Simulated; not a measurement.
# States layer by layer in Sc/Mg(0001)

The density of states of Sc/Mg(0001), projected onto the atoms of each layer (PBE, 6 × 6 k-points in the plane). Symbols along the top name the layers, the dashed line is the Fermi level. The brightest or darkest 1 % of values share one colour.

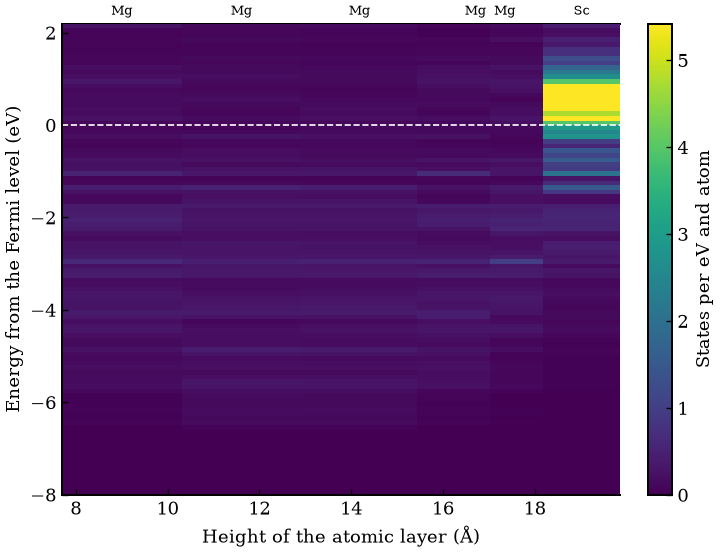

Within 1 eV of the Fermi level the Sc layer at 19.0 Å (one atom a cell, where full layers have four) has the most states, 4.42 per eV and atom, and the Mg layers at 11.6 and 14.2 Å the fewest, 0.14. There is one Sc atom to 35.7 Å² of surface. Sc sits on the upper face alone, in hcp hollows; whether it would rather sit elsewhere isn't told here. The lower face is bare. Only some of the empty bands were computed, so the map stops below the last of them and may lack states near its top.

Measured cost: 1.7 min on 4 threads of Arm Neoverse V2, shared host (relaxation of atoms and DOS, PBE, Mg16Sc, 17 atoms, k-mesh 6×6×1, cutoff 420 eV).
